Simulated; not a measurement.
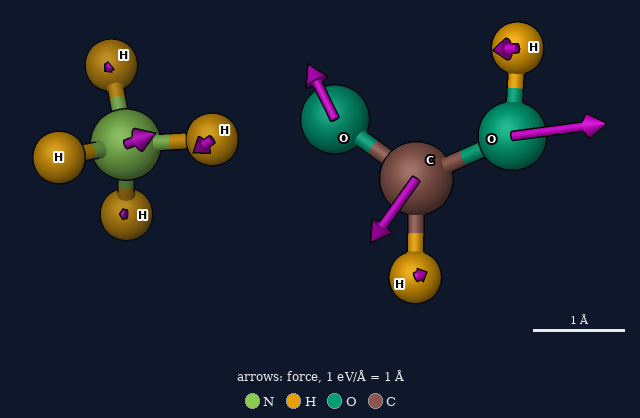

Starting geometry of CH₆NO₂ (charge +1) with the computed forces as purple arrows. A ball-and-stick model, seen at a tilt.

The run prepares the start of a later molecular dynamics calculation, from a guessed geometry.

All numbers below come from RKS PBE0-D4/6-31G* in the program. (no spin polarisation; force threshold 0.02 eV/Å; at most 40 steps)

**What follows when this structure is relaxed?**

It isn't relaxed: the largest force vector, on an O atom, is 1.20 eV/Å. The final displacements follow the starting forces only in part (cosine between the two patterns 0.31). After 7 geometry steps the energy has fallen by 0.86 kcal/mol. Largest force component: 1.2 eV/Å at the start, 0.013 eV/Å at the end. The atom that moves furthest after the best rigid fit is an H atom (0.068 Å). By element the largest moves are H 0.068 Å, O 0.033 Å, C 0.019 Å, N 0.005 Å. Some distances before and after: C–O 1.285 → 1.304 Å, H–N 1.084 → 1.072 Å, C–O 1.216 → 1.223 Å. Bond angles that change, for instance: C–O–H 114.9° → 110.0°. Cost: 13 s on 1 thread of Arm Neoverse V2 (shared host), peak memory 0.13 GiB.
